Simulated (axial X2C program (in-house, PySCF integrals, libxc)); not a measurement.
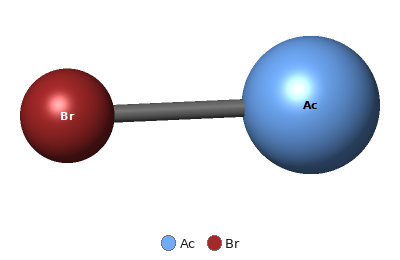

The molecule at the reference distance of 2.784 Å.

## Relativistic diatomic calculation, with input and output: AcBr

- system: AcBr, single determinant with M_S = 0 and |Λ| = 0.
- method: PBE50, spin-free X2C-1e, Ac dyall-cv3z, Br dyall-cv3z (cores contracted) (axial X2C program (in-house, PySCF integrals, libxc))

**Input file**
```
{"zs": [89, 35], "q": 0, "bas": ["dyall-cv3z", "dyall-cv3z"], "levels": ["PBE0", "HF", "PBE", "r2SCAN", "PBE50"], "cc": true, "r0": 3.0, "thr": -2.0, "nmax": 140}
```

The line is the task of a batch: nuclear charges, charge, bases, the levels to run, a first guess of the distance and further settings. This report covers PBE50 without spin-orbit coupling. The log is that of the reference distance 2.784 Å.

The run was one of a batch that the task file lists, launched with:
```bash
python <driver script> task.json out
```

**Log**
```
spin-free X2C-1e  PBE50
basis functions 304  fitting functions 1517  grid points 5803
iter        total energy     max residual
   1     -28317.512871962     2.47e-01
   2     -28317.518088382     3.23e-03
   3     -28317.518147169     3.83e-03
   4     -28317.518313644     5.58e-04
   5     -28317.518316604     1.33e-04
   6     -28317.518317035     2.18e-05
   7     -28317.518317145     1.17e-05
   8     -28317.518317163     4.53e-06
   9     -28317.518317167     2.18e-06
  10     -28317.518317168     1.11e-06
converged
one-electron -39756.16428443  Coulomb 11395.58110475  exact exchange -270.52536104  xc functional -278.50281237  nuclear repulsion 592.09303593
```

**The points of the curve**

```
R (Å)    E (hartree)  dipole (D; origin at the first atom, positive when the second is positive)  highest filled (eV)  lowest empty (eV)
2.422  −28317.484614                                                                       −2.05                −4.73              −0.70
2.533  −28317.504798                                                                       −2.46                −4.83              −0.81
2.617  −28317.513184                                                                       −2.81                −4.91              −0.90
2.700  −28317.517335                                                                       −3.19                −5.00              −1.00
2.784  −28317.518317                                                                       −3.60                −5.08              −1.09
2.881  −28317.516562                                                                       −4.10                −5.18              −1.20
2.979  −28317.512594                                                                       −4.64                −5.28              −1.31
3.104  −28317.505421                                                                       −5.37                −5.41              −1.45
3.257  −28317.494882                                                                       −6.30                −5.57              −1.62
3.480  −28317.478348                                                                       −7.71                −5.79              −1.86
3.786  −28317.456276                                                                       −9.73                −6.07              −2.17
4.176  −28317.431783                                                                      −12.32                −6.35              −2.53
```

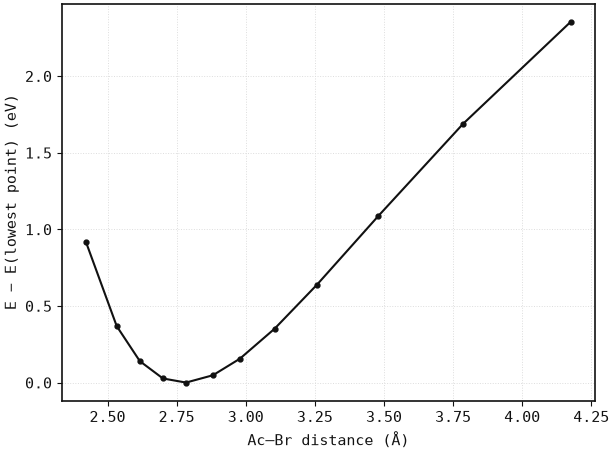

Energy at 12 bond lengths, for one set of occupations held fixed; the line joins the points. A polynomial of degree 6 through 9 points gives rₑ = 2.773 Å, ωₑ = 209.4 cm⁻¹, ωₑxₑ = 0.41 cm⁻¹ and Bₑ = 0.03743 cm⁻¹. The minimum lies 4.86 eV below Ac + Br, each computed as one determinant at the same level.

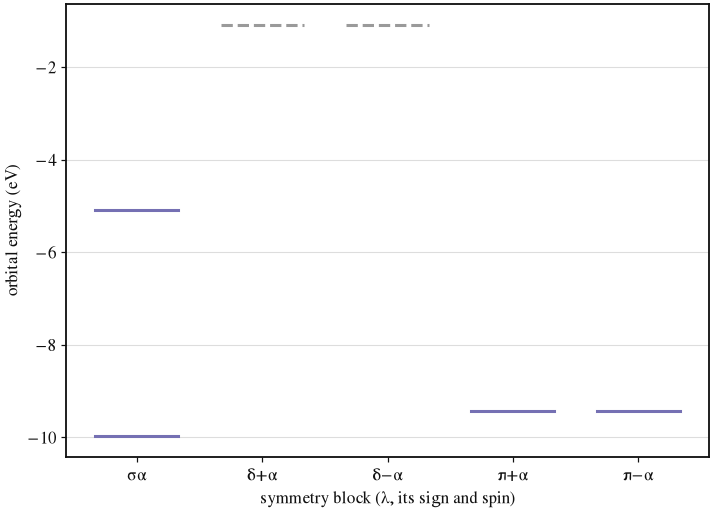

Orbital energies near the frontier at 2.78 Å, filled (solid) and empty (dashed); a label such as π−α means λ = −1 and α spin, and the β levels equal the α ones. The highest filled orbital (σα; 80 % Ac s, 13 % Ac d) lies at −5.08 eV, the lowest empty one (δ−α; 100 % Ac d) at −1.09 eV.

**Key numbers**

- outcome: converged
- bond length rₑ: 2.773 Å
- ωₑ: 209.4 cm⁻¹
- energy at the minimum: −28317.51834 hartree
- depth below the fragments: 4.86 eV
- hardware: 2 threads of Arm Neoverse V2, 24 GiB of memory available, shared host
- wall time: 7.6 s (CPU time 15 s)
